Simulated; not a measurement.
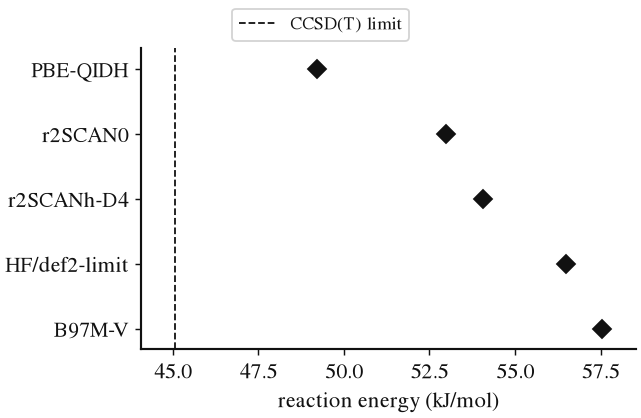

Electronic reaction energy of TiNH₃OF₂ ([NH2][Ti]([OH])([F])[F]) + H₂O (O) → TiNH₄O₂F ([NH2][Ti]([OH])([OH])[F]) + HF (F) (SMILES in brackets) at several levels (functionals in def2-TZVPP unless a basis is named), isolated molecules at PBE0-D4 triple-zeta geometries, minima by their frequencies, no zero-point or thermal terms. The line is frozen-core CCSD(T) at the basis limit (MP2 extrapolated from triple and quadruple zeta, plus CCSD(T) less MP2 in a smaller set). PBE-QIDH holds a correlation term that converges slowly with the basis, so part of the distance to the limit is basis error. No dispersion term is added to PBE-QIDH and r2SCAN0.

> What do zero-point energy and temperature add?

Zero-point change −3.7 kJ/mol; at 298.15 K and 1 bar the CCSD(T) limit plus thermal terms gives an enthalpy of reaction of 41.9 and a free energy of 44.2 kJ/mol (harmonic PBE0-D4 modes, ideal gas).

> Which level comes closest to the line (CCSD(T) limit), and which misses most?

Closest PBE-QIDH (49.2 kJ/mol), against 45.1 kJ/mol; farthest B97M-V (57.5 kJ/mol).

Caveats: no scalar relativity up to krypton; outer-core shells are correlated without core-valence functions, which makes the correlated values less sure.
